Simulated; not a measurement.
# Simulated STM of Fe(110)-(2x1)-P, hollow site, part 3 of 3

Aim: Tersoff-Hamann images and vacuum spectra of Fe(110)-(2x1)-P, hollow site.

Plane-wave DFT, PBE-D3(BJ), built-in PAW (the session's first sound run).

So far. Step 2 (Relaxation): The work function of the upper face is 5.10 eV.

## Step 3: Images and spectra (continued)

Level of this step: plane-wave DFT, PBE-D3(BJ), built-in PAW; Tersoff-Hamann images.

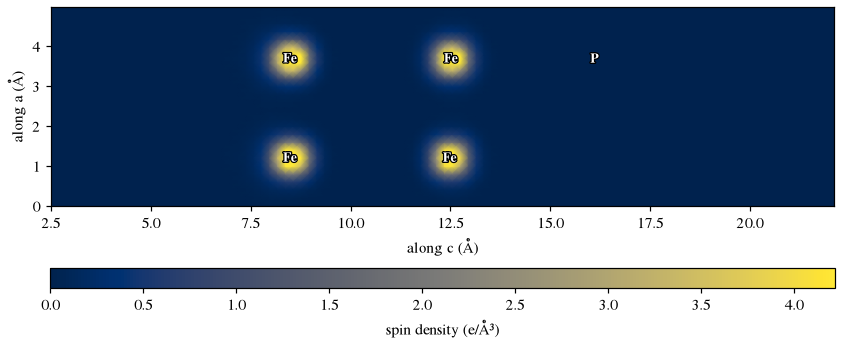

Spin density in the ca plane at fractional y = 0.000, with atoms of Fe and P within 0.2 Å of it. The map starts off the cell's origin, so that atoms lie inside it. The far vacuum is left out of the map.

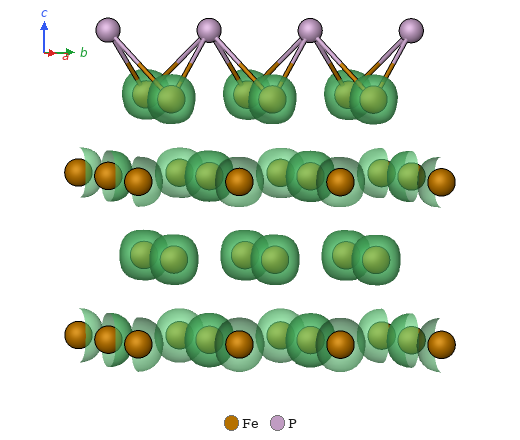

Surface of spin density = 0.6 e/Å³, which holds about 70 % of the integral of its size. 1×3×1 cells are drawn.

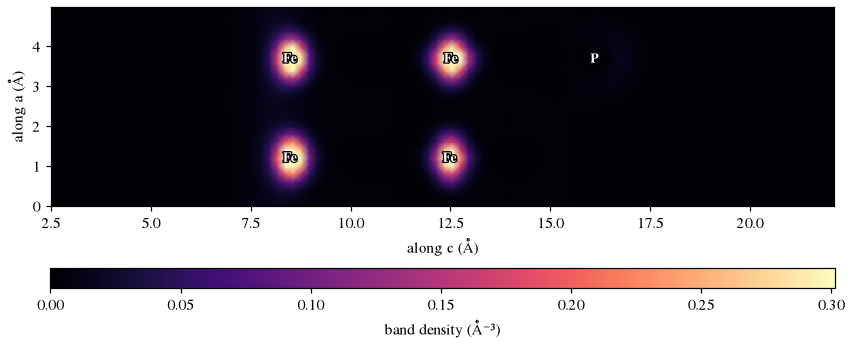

Band density in the ca plane at fractional y = 0.000, with atoms of Fe and P within 0.2 Å of it. The map starts off the cell's origin, so that atoms lie inside it. The far vacuum is left out of the map.

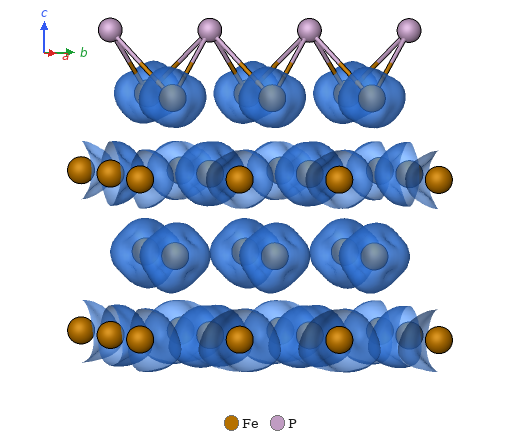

Surface of band density = 0.018 Å⁻³, which holds about 70 % of the integral of its size. 1×3×1 cells are drawn.

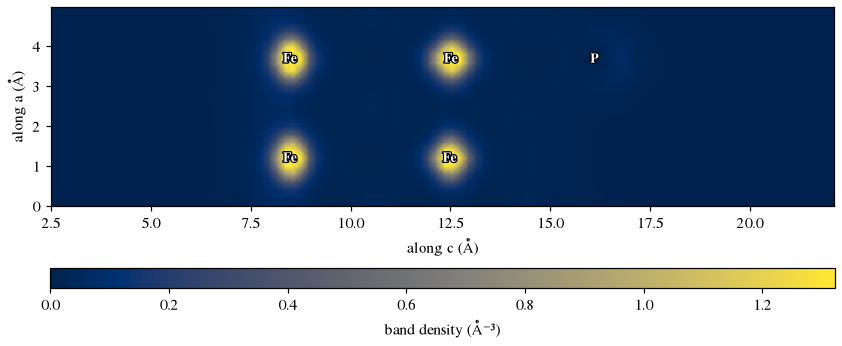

Band density in the ca plane at fractional y = 0.000, with atoms of Fe and P within 0.2 Å of it. The map starts off the cell's origin, so that atoms lie inside it. The far vacuum is left out of the map.

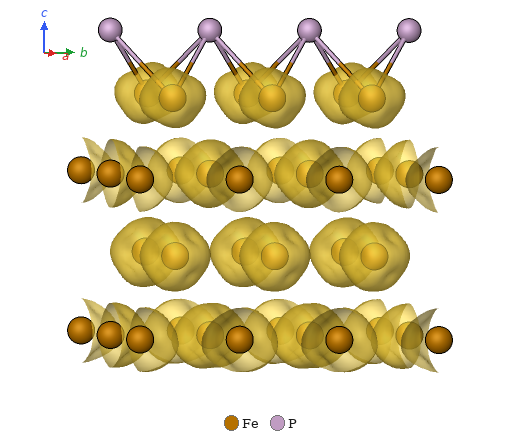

Surface of band density = 0.082 Å⁻³, which holds about 70 % of the integral of its size. 1×3×1 cells are drawn.

By hand: a state at energy E under a flat barrier decays with κ = 0.512 √(barrier in eV) Å⁻¹. For the window at +0.2 V the mean barrier is 5.10 − (+0.10) = 5.00 eV, so κ = 1.15 Å⁻¹ for states at the zone centre; the fit gives 1.23 Å⁻¹. It is larger, as for states with momentum along the surface, which decay faster.

Over the biases and setpoints the corrugation runs from 0.37 to 0.96 Å.

## Step 4: Varying the input

A run with a changed input: it repeats the earlier run that gave the images with kpoints.mp_grid.grid from [14, 26, 1] to [3, 6, 1]; its output block differs too.

The input, input.yaml:

```yaml
crystal:
  lattice:
    - [4.9709858177, 0.0, 0.0]
    - [0.8284976363, 2.3433451873, 0.0]
    - [0.0, 0.0, 25.0972221682]
  atoms:
    - { symbol: Fe, position: [0.0, 0.0, 0.3386829006], spin: 2.5 }
    - { symbol: Fe, position: [0.5, 0.0, 0.3386829006], spin: 2.5 }
    - { symbol: Fe, position: [0.25, 0.5, 0.4195442982], spin: 2.5 }
    - { symbol: Fe, position: [0.75, 0.5, 0.4195442982], spin: 2.5 }
    - { symbol: Fe, position: [-0.0003195338, -0.0005895834, 0.497983593], spin: 2.5 }
    - { symbol: Fe, position: [0.4997042571, -0.0006963437, 0.4991843697], spin: 2.5 }
    - { symbol: Fe, position: [0.2375675987, 0.5295714584, 0.5767540746], spin: 2.5 }
    - { symbol: Fe, position: [0.7614074328, 0.4675962685, 0.576796805], spin: 2.5 }
    - { symbol: P, position: [0.4984642055, 0.997096815, 0.6420158782] }
magnetization:
  spin_polarized: true
kpoints:
  mp_grid: { grid: [3, 6, 1] }
hamiltonian:
  xc: pbe
  dispersion: d3bj
scf:
  occupations: { method: fermi_dirac, width: 0.05 }
  convergence: { dr2_threshold: 1.0e-09 }
  n_extra_bands: 20
efield:
  axis: 3
  dipole_correction: true
  ramp_position: 0.97
  ramp_width: 0.06
output:
  band_densities: [{ e_range: [-0.7, 0] }, { e_range: [0, 0.7] }]
  write_potential: true
  write_density: true
  volumetric_format: npy
```

Run with:

```
$ dft run input.yaml --threads 4 --pin off --max-ram 6144MiB --backend cpu --events-out ev --progress --plain --runs-dir out
```

Numbers of over 12 decimals in the logs are rounded to 6 here.

What it wrote:

```text
[...]
Crystal: 9 atoms, lattice volume = 292.351 Å³
Basis set: ecut = 420 eV, 5709 PW (Γ)
Bands: 87, of which v1, the nominal top of the filled ones, is band 67 counted from 1 (66 counted from 0)
Symmetry: 1 space group operations
k-points: 10 of 18 (time reversal used)
[...]
Starting moments: Σ|m| = 20 μB on 8 of 9 sites
[...]
SCF iter   1: F=—  HF=-36598.037220 eV  |F-HF|=—  |Δ(HF+E_count)|=         —  Δρ=3.98e-2 (↑2.49e-2 ↓3.98e-2)  dr2=1.86e1  dr2_m=1.29e0  M=18.805 μB ∫|m|=19.181 μB  β_m=1.00  ethr=3.10e-3  p=-0.000 e·Å  D=-1.81e-6 V/Å  ΔV_dip=0.00 eV  dr2_dipole=2.18e-1  V_vac-E_F(+/−)=7.45/7.45 eV  ⟨swp⟩=10.2  Hψ=9086  notcnv=0  defer=10
[...]
SCF iter  16: F=-36599.951018 eV  HF=-36599.951018 eV  |F-HF|=6.77e-10  |Δ(HF+E_count)|=   1.60e-9  Δρ=2.67e-7 (↑2.24e-7 ↓2.67e-7)  dr2=4.94e-10  dr2_m=6.35e-11  M=18.941 μB ∫|m|=20.059 μB  ethr=1.00e-12  p=-0.021 e·Å  D=-1.30e-2 V/Å  ΔV_dip=0.33 eV  dr2_dipole=3.19e-11  V_vac-E_F(+/−)=5.10/4.77 eV  ⟨swp⟩=11.3  Hψ=7733  notcnv=0
SCF 1 converged in 16 iterations: F = -36599.951018 eV  dr2 = 4.94e-10
[...]
SCF converged after 16 iterations
Magnetization: 18.9413 μB (75.9707 up, 57.0293 down)
Absolute magnetization: 20.0603 μB (∫|ρ↑−ρ↓|, with the PAW one-centre terms)
[...]
Per-site moments (μB) at R_I (Å): [(2.634654, 1.025266), (2.651740, 1.025266), (2.421181, 1.004914), (2.420765, 1.004880), (2.346813, 0.989113), (2.420459, 1.014933), (2.102060, 0.919786), (2.108462, 0.919873), (-0.057810, 0.919786)]
Free energy (F): -36599.951018 eV
[...]
Internal energy: -36599.903218 eV  (E = F + TS)
E sigma→0 (E₀):  -36599.927118 eV
Entropy (-TS):   -0.047800 eV (-5.311 meV/atom)
Fermi energy:    3.215384 eV
Dipole field:    D = -0.013024 V/Å  (p = -0.021042 e·Å, saw-weighted, corrected)
Work function:   Φ+ = 5.0958 eV   Φ− = 4.7690 eV
[...]
--- Band table (eV; the first three rows and the last of 20) ---
  k-point 0 ↑: bands = [... 63 lower, 2.0216, 2.0488, 2.0708, 2.0938, 2.1049, 2.1268, 2.1271, 2.2375, ... 16 higher]
  k-point 1 ↑: bands = [... 63 lower, 1.9151, 1.9269, 1.9806, 2.0330, 2.0667, 2.0943, 2.1671, 2.2231, ... 16 higher]
  k-point 2 ↑: bands = [... 63 lower, 2.0955, 2.1450, 2.1952, 2.2467, 2.3049, 2.4340, 2.4621, 2.5454, ... 16 higher]
  k-point 9 ↓: bands = [... 63 lower, 4.2407, 4.3803, 4.5208, 4.6392, 4.7414, 4.7842, 4.8774, 4.9380, ... 16 higher]
--- Band densities, each state counted as filled ---
  window                                       electrons  max residual (eV)  cut levels
  e_range: [-0.7, 0]                 4.500000 + 4.444444             2.9e-6           0
  e_range: [0, 0.7]                  1.722222 + 2.944444             3.9e-4           0
```

Run time: 20 s. Hardware: 4 threads of AMD EPYC 9R14 (Zen 4), shared host; peak memory 1.2 GiB.

| quantity | this run | earlier run | difference |
| --- | --- | --- | --- |
| work function, upper face (eV) | 5.096 | 5.104 | -0.0081 |
| work function, lower face (eV) | 4.769 | 4.718 | 0.051 |
| dipole along the normal (e·Å) | -0.02104 | -0.02486 | 0.0038 |
| total moment (μB) | 18.94 | 19.14 | -0.20 |
| decay constant at -0.7 V (Å⁻¹) | 1.336 | 1.331 | 0.0051 |
| corrugation at -0.7 V, setpoint from 3 Å (Å) | 0.8071 | 0.8728 | -0.066 |
| corrugation at -0.7 V, setpoint from 3 Å, polarised tip (Å) | 0.7485 | 0.8354 | -0.087 |
| decay constant at +0.7 V (Å⁻¹) | 1.203 | 1.221 | -0.018 |
| corrugation at +0.7 V, setpoint from 3 Å (Å) | 1.109 | 0.8782 | 0.23 |

What moves beyond 0.01 in its unit (for the dipole 0.5 % and 5e-5 e·Å, for corrugations under 0.1 Å a tenth of their size): dipole along the normal (+0.00382 e·Å), corrugation at +0.7 V, setpoint from 3 Å (+0.231 Å), total moment (-0.202 μB), corrugation at -0.7 V, setpoint from 3 Å, polarised tip (-0.0869 Å) and corrugation at -0.7 V, setpoint from 3 Å (-0.0657 Å), among others.

The change shows in the results, which are not taken further.

## Step 5: The same run with other settings

Another changed input: it repeats the earlier run that gave the images with efield.dipole_correction from true to false and efield.amplitude to 0.05; its output block differs too.

input.yaml, as its differences from that of step 4:

```diff
@@ -18,3 +18,3 @@
 kpoints:
-  mp_grid: { grid: [3, 6, 1] }
+  mp_grid: { grid: [14, 26, 1] }
 hamiltonian:
@@ -28,5 +28,6 @@
   axis: 3
-  dipole_correction: true
+  dipole_correction: false
   ramp_position: 0.97
   ramp_width: 0.06
+  amplitude: 0.05
 output:
```

What it wrote:

```text
[...]
Crystal: 9 atoms, lattice volume = 292.351 Å³
Basis set: ecut = 420 eV, 5709 PW (Γ)
Bands: 87, of which v1, the nominal top of the filled ones, is band 67 counted from 1 (66 counted from 0)
Symmetry: 1 space group operations
k-points: 184 of 364 (time reversal used)
[...]
Starting moments: Σ|m| = 20 μB on 8 of 9 sites
[...]
SCF iter   1: F=—  HF=-36597.874225 eV  |F-HF|=—  |Δ(HF+E_count)|=         —  Δρ=3.83e-2 (↑2.60e-2 ↓3.83e-2)  dr2=2.14e1  dr2_m=1.19e0  M=18.593 μB ∫|m|=19.003 μB  β_m=0.30  ethr=3.10e-3  p=-0.000 e·Å  V_vac-E_F(+/−)=8.05/6.90 eV  ⟨swp⟩=10.2  Hψ=169363  notcnv=0  defer=215
[...]
SCF iter  17: F=-36599.857102 eV  HF=-36599.857102 eV  |F-HF|=5.82e-11  |Δ(HF+E_count)|=  1.46e-11  Δρ=1.28e-7 (↑1.28e-7 ↓1.27e-7)  dr2=2.66e-10  dr2_m=2.97e-12  M=19.140 μB ∫|m|=20.204 μB  ethr=1.00e-12  p=0.016 e·Å  V_vac-E_F(+/−)=5.49/4.37 eV  ⟨swp⟩=11.9  Hψ=131602  notcnv=0
SCF 1 converged in 17 iterations: F = -36599.857102 eV  dr2 = 2.66e-10
[...]
SCF converged after 17 iterations
the last check of whether an eigenvalue changes by more than its tolerance under the output density was not made (no_room)
Magnetization: 19.1399 μB (76.0700 up, 56.9300 down)
Absolute magnetization: 20.2061 μB (∫|ρ↑−ρ↓|, with the PAW one-centre terms)
[...]
Per-site moments (μB) at R_I (Å): [(2.657822, 1.025266), (2.682031, 1.025266), (2.434277, 1.004914), (2.434141, 1.004880), (2.356554, 0.989113), (2.428153, 1.014933), (2.122890, 0.919786), (2.128647, 0.919873), (-0.063316, 0.919786)]
Free energy (F): -36599.857102 eV
[...]
Internal energy: -36599.796244 eV  (E = F + TS)
E sigma→0 (E₀):  -36599.826673 eV
Entropy (-TS):   -0.060857 eV (-6.762 meV/atom)
Fermi energy:    3.212217 eV
Dipole field:    D = 0.009617 V/Å  (p = 0.015537 e·Å, saw-weighted)
Work function:   not extracted (applied field tilts the vacuum); planar V_es + V_field profile in the machine report
[...]
--- Band table (eV; the first three rows and the last of 368) ---
  k-point 0 ↑: bands = [... 63 lower, 1.9785, 2.0265, 2.0503, 2.0657, 2.0854, 2.1016, 2.1093, 2.2128, ... 16 higher]
  k-point 1 ↑: bands = [... 63 lower, 1.9876, 2.0105, 2.0382, 2.0641, 2.0903, 2.1173, 2.1425, 2.1799, ... 16 higher]
  k-point 2 ↑: bands = [... 63 lower, 1.9296, 1.9741, 2.0122, 2.0223, 2.0361, 2.1253, 2.1273, 2.1618, ... 16 higher]
  k-point 183 ↓: bands = [... 63 lower, 4.3186, 4.3993, 4.5966, 4.8265, 4.8590, 5.0483, 5.0729, 5.3255, ... 16 higher]
--- Band densities, each state counted as filled ---
  window                                       electrons  max residual (eV)  cut levels
  e_range: [-0.7, 0]                 4.447802 + 4.299451             4.3e-6           0
  e_range: [0, 0.7]                  1.469780 + 2.980769             3.8e-4           0
```

Run time: 5.5 min. Hardware: 4 threads; peak memory 5.4 GiB.

| quantity | this run | earlier run | difference |
| --- | --- | --- | --- |
| dipole along the normal (e·Å) | 0.01554 | -0.02486 | 0.040 |
| total moment (μB) | 19.14 | 19.14 | -0.0030 |
| decay constant at -0.7 V (Å⁻¹) | 1.353 | 1.331 | 0.022 |
| corrugation at -0.7 V, setpoint from 3 Å (Å) | 0.8686 | 0.8728 | -0.0042 |
| corrugation at -0.7 V, setpoint from 3 Å, polarised tip (Å) | 0.8314 | 0.8354 | -0.0040 |
| decay constant at +0.7 V (Å⁻¹) | 1.245 | 1.221 | 0.024 |
| corrugation at +0.7 V, setpoint from 3 Å (Å) | 0.8746 | 0.8782 | -0.0036 |

The applied field differs between the two, so the dipoles differ in any case.

With the dipole correction off, the periodic images add a field of their own to the typed one.

Besides the dipole, what moves beyond 0.01 in its unit (for the dipole 0.5 % and 5e-5 e·Å, for corrugations under 0.1 Å a tenth of their size): decay constant at +0.7 V (+0.0237 Å⁻¹) and decay constant at -0.7 V (+0.0223 Å⁻¹).

These numbers are not those of the isolated slab.

## Step 6: Results

| Property | Result |
| --- | --- |
| work function | 5.10 eV |
| filled states, sample bias -0.2 V, setpoint the mean density at 3 Å | corrugation 0.89 Å, highest over P |
| filled states, sample bias -0.2 V, setpoint the mean density at 4.5 Å | corrugation 0.43 Å, highest over P |
| filled states, sample bias -0.7 V, setpoint the mean density at 3 Å | corrugation 0.87 Å, highest over P |
| filled states, sample bias -0.7 V, setpoint the mean density at 4.5 Å | corrugation 0.42 Å, highest over P |
| filled states, sample bias -1.5 V, setpoint the mean density at 3 Å | corrugation 0.96 Å, highest over P |
| filled states, sample bias -1.5 V, setpoint the mean density at 4.5 Å | corrugation 0.44 Å, highest over P |
| empty states, sample bias +0.2 V, setpoint the mean density at 3 Å | corrugation 0.88 Å, highest over P |
| empty states, sample bias +0.2 V, setpoint the mean density at 4.5 Å | corrugation 0.37 Å, highest over P |
| empty states, sample bias +0.7 V, setpoint the mean density at 3 Å | corrugation 0.88 Å, highest over P |
| empty states, sample bias +0.7 V, setpoint the mean density at 4.5 Å | corrugation 0.40 Å, highest over P |
| empty states, sample bias +1.5 V, setpoint the mean density at 3 Å | corrugation 0.84 Å, highest over P |
| empty states, sample bias +1.5 V, setpoint the mean density at 4.5 Å | corrugation 0.39 Å, highest over P |

The bright spots lie over P in the filled states and over P in the empty states, with corrugations from 0.37 to 0.96 Å. Between 3 and 5 Å the density falls as exp(−2κz) with κ from 1.18 to 1.37 Å⁻¹, so the current drops by a factor of 11 to 16 per ångström. A spin-polarised tip changes the corrugation; over all biases run the largest change is from 0.88 to 0.76 Å. The Tersoff-Hamann model takes an s-wave tip and leaves out forces between tip and sample. The in-plane cell was held at the value typed in, not relaxed. The magnetic order is the one reached from the typed start; other orders were not compared.

[Logs are printed without paths, hosts, clocks, repeated set-up lines and the standing remarks that a program may print on its own settings, such as how far it seeks lower states.]

[Hosts, paths, dates, database ids (printed as entryN), source tags and the programs' standing remarks are cut or masked in the printed files.]
